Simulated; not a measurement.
BClGeH$_{5}$NO (SMILES OB(Cl)[NH][GeH3])

```json
{"atom": "O", "x (Å)": "-1.5115", "y (Å)": "-1.9819", "z (Å)": "0.6077"}
{"atom": "B", "x (Å)": "-0.4522", "y (Å)": "-1.1387", "z (Å)": "0.4706"}
{"atom": "Cl", "x (Å)": "1.0694", "y (Å)": "-1.6890", "z (Å)": "1.2160"}
{"atom": "N", "x (Å)": "-0.4533", "y (Å)": "0.0992", "z (Å)": "-0.1921"}
{"atom": "Ge", "x (Å)": "0.9985", "y (Å)": "1.2398", "z (Å)": "-0.3724"}
{"atom": "H", "x (Å)": "-2.3197", "y (Å)": "-1.6658", "z (Å)": "0.1985"}
{"atom": "H", "x (Å)": "-1.3088", "y (Å)": "0.4206", "z (Å)": "-0.6181"}
{"atom": "H", "x (Å)": "0.4555", "y (Å)": "2.4366", "z (Å)": "-1.1713"}
{"atom": "H", "x (Å)": "1.4843", "y (Å)": "1.6894", "z (Å)": "1.0105"}
{"atom": "H", "x (Å)": "2.1209", "y (Å)": "0.5386", "z (Å)": "-1.1465"}
```

Geometry: PBE0-D4/def2-TZVP.

Level of theory: RKS PBE0-D4/def2-TZVPP.

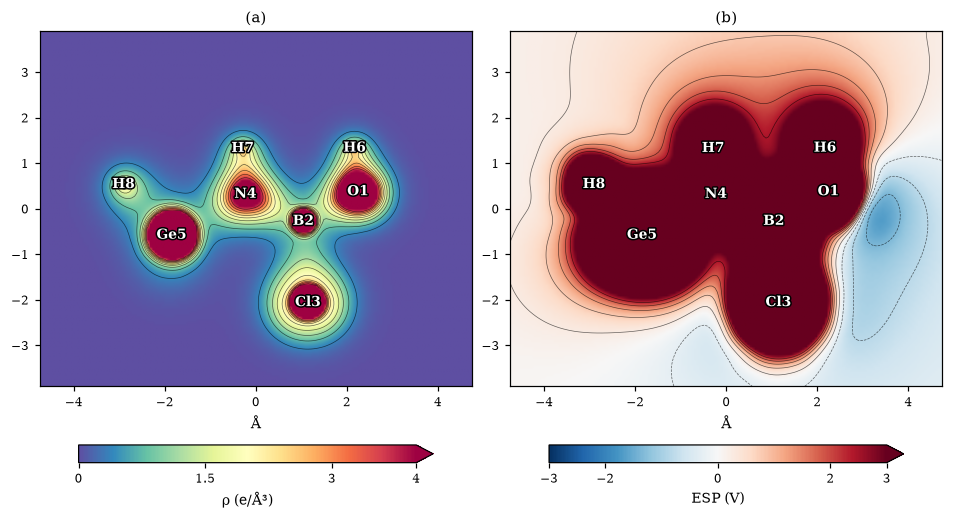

Figure 1. (a) electron density; (b) electrostatic potential on the plane of atoms O1, B2 and N4.

### What do the fields say about this system?

Atoms in the plane: O, B, Cl, N, Ge and H.
B–O (1.36 Å): ρ at the midpoint is about 2.1 e/Å³.
B–N (1.40 Å): the density is about 1.9 e/Å³ at the midpoint.
B–Cl (1.78 Å): the density is about 1.3 e/Å³ at the midpoint.
Ge–N (1.86 Å): ρ is about 0.93 e/Å³ halfway.
O–H (0.96 Å): ρ at the midpoint is about 3.8 e/Å³.
In this plane, outside the dense part of the molecule, the potential is most negative (−1.7 V) near O1.

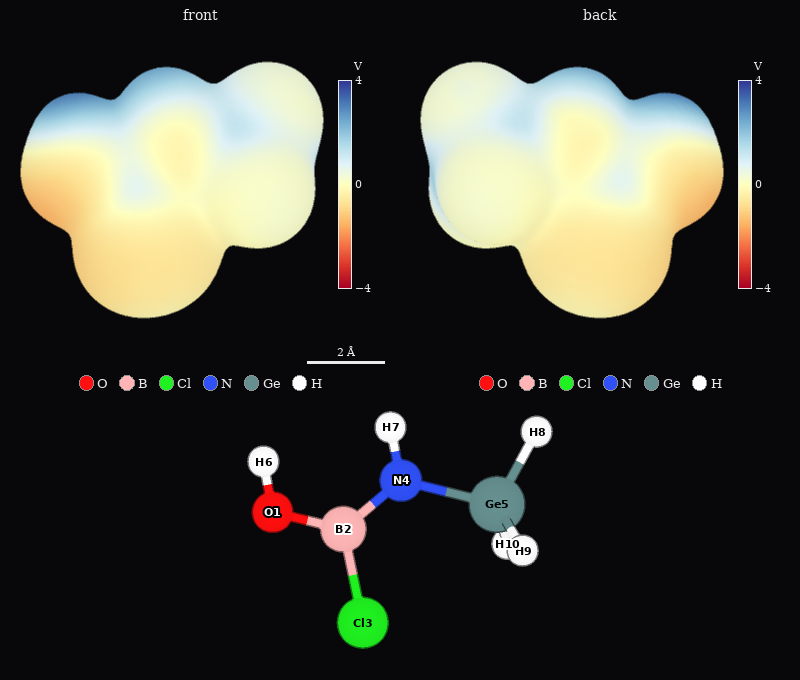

Figure 2. The electrostatic potential painted on the density surface at 0.002 e/bohr³, seen from the front and from behind; the colour scale runs from red (negative) to blue (positive). The bare structure is drawn below in the same view.

### Where is the surface potential most negative and most positive?

The most negative region (about −1.4 V) lies over O1, the most positive (about +2.9 V) over H6. O1 is a likely acceptor of a hydrogen bond.

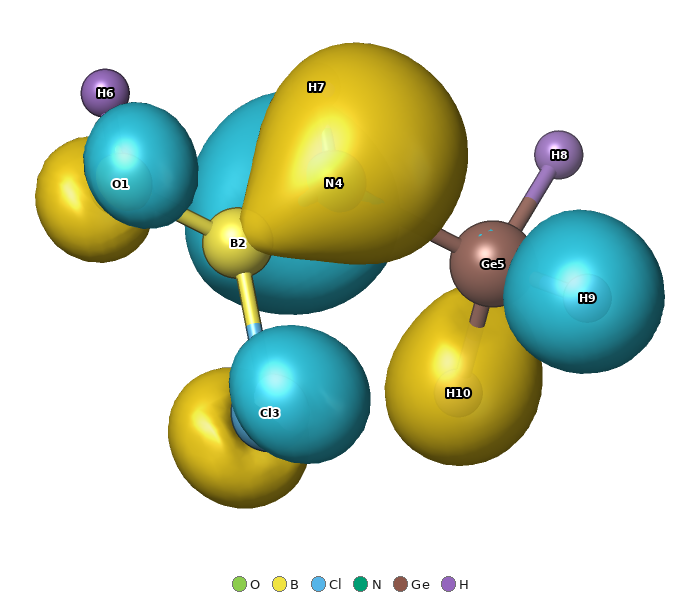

Figure 3. The HOMO at ±0.1 Å⁻³ᐟ² (yellow and cyan are the two phases), seen at an oblique angle.

### Describe this orbital and give its energy.

By Hirshfeld shares it lies mainly on N4 (about 50 %), Ge5 (about 10 %), B2 (about 10 %), Cl3 (about 10 %) and O1 (about 5 %). Its energy is −7.97 eV.

Run time: the PBE0-D4/def2-TZVPP single point behind this (10 atoms in its input) took 2.9 s of wall time on 4 threads of Arm Neoverse V2. Command: `dft run in.yaml --threads 4 --pin off --events-out ev --progress --plain --max-ram 10444MiB`. The host was shared with other jobs. The program was a development build.
